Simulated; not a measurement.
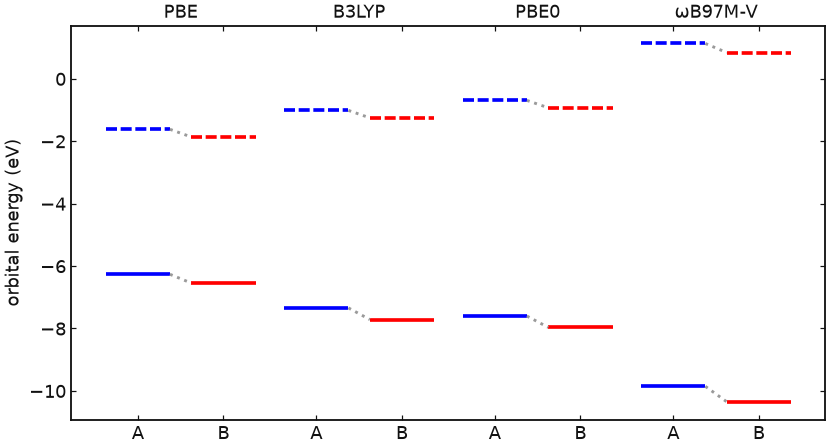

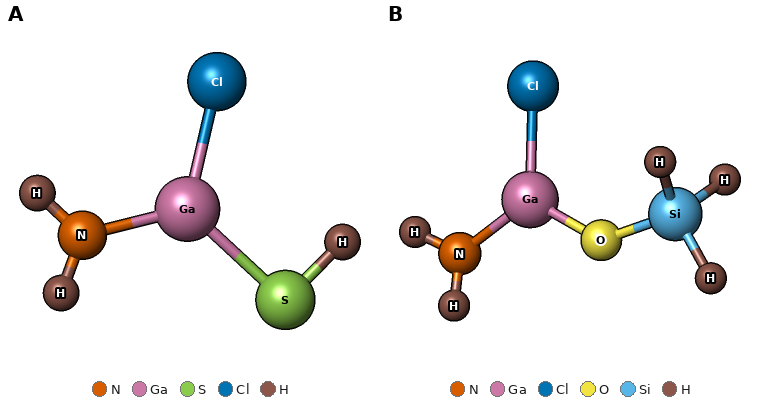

One change: A, GaNH₃SCl (SMILES [NH2][Ga]([SH])[Cl]), becomes B, GaSiNH₅OCl (SMILES [NH2][Ga]([Cl])[O][SiH3]). SH on Ga is replaced by SiH₃O (bound through O). HOMO (solid) and LUMO (dashed) computed in def2-TZVPP at PBE0-D4/def2-TZVP geometries, both minima by their frequencies, gas phase. Empty levels above zero depend strongly on the basis.

### What does the change do to HOMO and LUMO?

PBE: the HOMO falls by 0.28 eV, the LUMO falls by 0.25 eV, and the separation goes from 4.65 to 4.68 eV. B3LYP: the HOMO falls by 0.37 eV, the LUMO falls by 0.24 eV, and the separation goes from 6.33 to 6.46 eV. PBE0: the HOMO falls by 0.36 eV, the LUMO falls by 0.24 eV, and the separation goes from 6.91 to 7.04 eV. ωB97M-V: the HOMO falls by 0.50 eV, the LUMO falls by 0.29 eV, and the separation goes from 10.98 to 11.19 eV.

### Do the functionals agree on the effect?

They agree on the direction for both levels; the HOMO shift lies between −0.50 and −0.28 eV and the LUMO shift between −0.29 and −0.24 eV, while the separations themselves differ by up to 6.5 eV between functionals.

Known limits of this run: one conformer of each flexible molecule.
